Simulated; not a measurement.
# Bands, cutoff and cost in G0W0 for MgO (4H polytype) (P6_3mc), part 2 of 2

How do accuracy and time trade against each other in G0W0 on MgO (4H polytype) (P6_3mc)?

G0W0 on LDA, plane waves, PAW; PAW set soft_1. Known limits of the many-body steps: not at the basis limit.

So far. Step 4 (274 empty bands, screening to 120 eV): Against the run with 6×6×2 mesh, 127 empty bands, screening to 72 eV, PAW set soft_1 files, the gap moves by +0.19 eV.

The structure was built from a prototype and need not be the compound's stable phase.

**5. Changing the frequency model: 6×6×2 mesh, 274 empty bands, screening to 120 eV, plasmon pole, PAW set soft_1 files**

A plasmon pole stands in for the full frequency dependence of the screening; this run shows what that costs in accuracy.

input.yaml reads:

```yaml
crystal:
  lattice:
    - [3.2156474705, 0.0, 0.0]
    - [-1.6078237353, 2.7848323991, 0.0]
    - [0.0, 0.0, 10.2832698745]
  atoms:
    - { symbol: Mg, position: [0.0, 0.0, -0.0022218417] }
    - { symbol: Mg, position: [0.3333333333, 0.6666666667, 0.2491126581] }
    - { symbol: Mg, position: [0.0, 0.0, 0.4977781583] }
    - { symbol: Mg, position: [0.6666666667, 0.3333333333, 0.7491126581] }
    - { symbol: O, position: [0.0, 0.0, 0.1892272191] }
    - { symbol: O, position: [0.3333333333, 0.6666666667, 0.4388819645] }
    - { symbol: O, position: [0.0, 0.0, 0.6892272191] }
    - { symbol: O, position: [0.6666666667, 0.3333333333, 0.9388819645] }
kpoints:
  mp_grid: { grid: [6, 6, 2] }
hamiltonian:
  xc: lda
  pseudopotentials: { kind: paw, paw: { folder: soft_1 }, xc_functional: pbe }
scf:
  occupations: { method: fixed }
gw:
  n_empty_bands: 274
  ecut_chi: 120.0
  qp_bands: [v2, c2]
  qp_kpoints: band_edges
  screening: { model: godby_needs }
```

Launch:

```console
> dft run input.yaml --threads 4 --pin off --max-ram 17510MiB --backend cpu --events-out ev --progress --plain --runs-dir out
```

Numbers of over 12 decimals in the logs are rounded to 6 here.

Log:

```text
[...]
Crystal: 8 atoms, lattice volume = 92.087 Å³
Basis set: ecut = 420 eV, 1823 PW (Γ)
Bands: 40, of which v1, the nominal top of the filled ones, is band 32 counted from 1 (31 counted from 0)
Symmetry: 12 space group operations
[...]
k-points: 14 of 72
[...]
1    34      9.1441    -9.1078    -3.1671   -13.4663  0.8463    10.3410    10.3355  root
[...]
12    31      3.9959   -25.3362     4.4596   -19.6133  0.7932     2.7221     2.7326  root
    12    32      4.3148   -25.8502     4.4448   -20.2209  0.7925     3.1214     3.1304  root
    12    33     12.5573    -5.7027    -3.9497   -11.0024  0.8451    13.9156    13.9073  root
    12    34     12.5573    -5.7027    -3.9497   -11.0024  0.8451    13.9156    13.9073  root
[key lines of the parts left out:]
SCF converged after 9 iterations
Free energy (F): -9838.973807 eV
Fermi energy:    4.611325 eV
```

Run time: 2.7 min. Hardware: 4 threads of Arm Neoverse V1, shared host; peak memory 1.4 GiB.

This step gave:

```
bands summed                                 : 306
plasmon-pole fit frequency                   : 30.96 eV
RPA ε∞ on this mesh (eigenvalues)            : 2.927, 2.927, 2.962
plane waves in the screening matrix          : 265
G0W0 gap on the mesh                         : 5.893 eV
k of the valence top                         : 0, 0, 0
k of the conduction bottom                   : 0, 0, 0
starting gap on the mesh                     : 3.690 eV
least direct G0W0 gap on the computed points : 5.893 eV
```

Against the run with 6×6×2 mesh, 274 empty bands, screening to 120 eV, PAW set soft_1 files, the gap moves by +0.005 eV.

**6. Changing the files and raising the bands: 6×6×2 mesh, 407 empty bands, screening to 156 eV, hard PAW files**

Other atomic data (hard PAW) test the pseudisation: the cutoff goes from 420 to 930 eV, with the same valence electrons. Bands and screening cutoff change too, so the step is no clean test of the files.

This step: G0W0 on LDA, plane waves, PAW.

input.yaml, as its differences from that of step 5:

```diff
@@ -18,3 +18,3 @@
   xc: lda
-  pseudopotentials: { kind: paw, paw: { folder: soft_1 }, xc_functional: pbe }
+  pseudopotentials: { kind: paw, source: dft }
 scf:
@@ -22,6 +22,6 @@
 gw:
-  n_empty_bands: 274
-  ecut_chi: 120.0
+  n_empty_bands: 407
+  ecut_chi: 156.0
   qp_bands: [v2, c2]
   qp_kpoints: band_edges
-  screening: { model: godby_needs }
+  screening: { model: contour_deformation }
```

Log:

```text
[...]
Crystal: 8 atoms, lattice volume = 92.087 Å³
Basis set: ecut = 930 eV, 5865 PW (Γ)
Bands: 40, of which v1, the nominal top of the filled ones, is band 32 counted from 1 (31 counted from 0)
Symmetry: 12 space group operations
[...]
k-points: 14 of 72
[...]
1    34      9.1586    -9.1072    -3.2367   -13.4663  0.8297    10.2913    10.2810  root
[...]
12    31      4.0104   -25.3394     4.3462   -19.6184  0.7594     2.6044     2.6356  root
    12    32      4.3295   -25.8542     4.3020   -20.2274  0.7607     2.9775     3.0047  root
    12    33     12.5691    -5.7059    -4.0650   -11.0104  0.8194    13.8283    13.8087  root
    12    34     12.5691    -5.7059    -4.0650   -11.0104  0.8194    13.8283    13.8087  root
[key lines of the parts left out:]
SCF converged after 9 iterations
Free energy (F): -9839.128797 eV
Fermi energy:    4.624785 eV
```

Wall time 12 min (4 threads); peak memory 3.7 GiB; 49 min of CPU time.

This step gave:

* bands summed: 439
* RPA ε∞ on this mesh (eigenvalues): 2.918, 2.918, 2.954
* plane waves in the screening matrix: 411
* G0W0 gap on the mesh: 6.033 eV
* k of the valence top: 0, 0, 0
* k of the conduction bottom: 0, 0, 0
* starting gap on the mesh: 3.690 eV
* least direct G0W0 gap on the computed points: 6.033 eV

Against the run with 6×6×2 mesh, 274 empty bands, screening to 120 eV, PAW set soft_1 files, the gap moves by +0.15 eV.

**7. Side by side**

Times are wall times on 4 threads of Arm Neoverse V1, shared host, good to a factor of about two.

| mesh | files | frequency | bands summed | cutoff (eV) | start (eV) | G0W0 (eV) | time | host memory (GiB) |
| --- | --- | --- | --- | --- | --- | --- | --- | --- |
| 6×6×2 | PAW set soft_1 | contour deformation | 77 | 36 | 3.690 | 5.830 | 19 s | 0.43 |
| 6×6×2 | PAW set soft_1 | contour deformation | 159 | 72 | 3.690 | 5.699 | 50 s | 0.69 |
| 6×6×2 | PAW set soft_1 | contour deformation | 306 | 120 | 3.690 | 5.888 | 3.3 min | 1.4 |
| 6×6×2 | PAW set soft_1 | plasmon pole | 306 | 120 | 3.690 | 5.893 | 2.7 min | 1.4 |
| 6×6×2 | hard PAW | contour deformation | 439 | 156 | 3.690 | 6.033 | 12 min | 3.7 |

The parts of the quasiparticle energy at the two band edges (eV; QP = start + Σx + Σc − Vxc):

| run | edge | start | Σx | Σc | Vxc | Z | QP |
| --- | --- | --- | --- | --- | --- | --- | --- |
| 77 bands | valence top | 4.61 | -25.86 | 4.60 | -20.38 | 0.78 | 3.74 |
| 77 bands | conduction bottom | 8.30 | -7.83 | -3.13 | -12.23 | 0.85 | 9.57 |
| 159 bands | valence top | 4.61 | -25.86 | 4.58 | -20.38 | 0.77 | 3.72 |
| 159 bands | conduction bottom | 8.30 | -7.83 | -3.28 | -12.23 | 0.84 | 9.42 |
| 306 bands | valence top | 4.61 | -25.86 | 4.37 | -20.38 | 0.76 | 3.50 |
| 306 bands | conduction bottom | 8.30 | -7.83 | -3.31 | -12.23 | 0.84 | 9.39 |

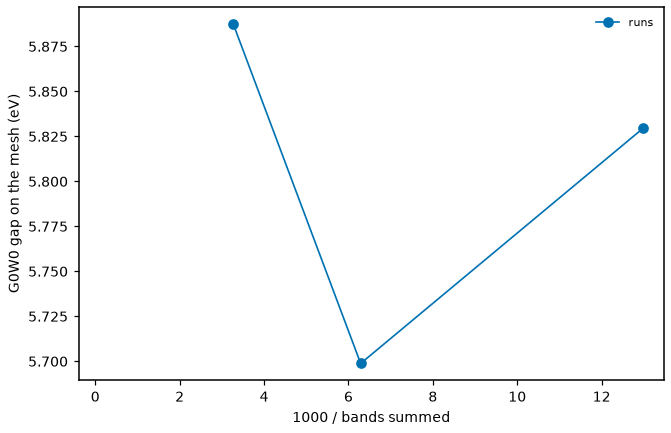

The gap against one over the number of bands.

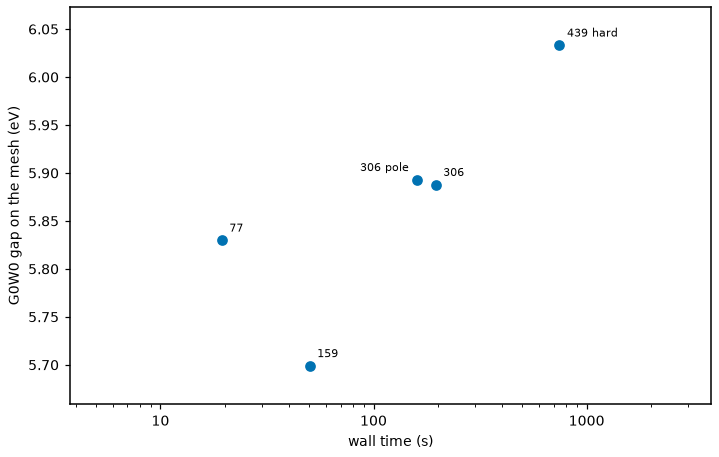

Result against wall time.

**8. Results**

| Quantity | Value |
| --- | --- |
| 77 bands, 36 eV | 5.830 eV |
| 159 bands, 72 eV | 5.699 eV |
| 306 bands, 120 eV | 5.888 eV |
| mesh and start | 6×6×2, LDA |

From 77 to 306 bands the gap moves by +0.06 eV while the time grows 10-fold. Σc changes by −0.24 eV at the valence top and −0.18 eV at the conduction bottom, so the levels themselves move more than the gap between them. The gap turns back along the series, so no limit is drawn from it. The plasmon-pole model gives +0.01 eV against contour deformation, 0 % of the correction. With hard PAW files and 439 bands the gap is 6.03 eV.

[Paths, hosts, dates, memory and timing lines, banners, echoed tables and standing remarks are left out of the program output.]

[Logs are printed without paths, hosts, clocks, repeated set-up lines and the standing remarks that a program may print on its own settings, such as how far it seeks lower states.]

[Runs of the session that timed out or met a known fault of the program may be left out.]

[Cells called generated may have been cut or substituted from an entry of the Crystallography Open Database or the Materials Project.]

[Hosts, paths, dates, database ids (printed as entryN), source tags and the programs' standing remarks are cut or masked in the printed files.]
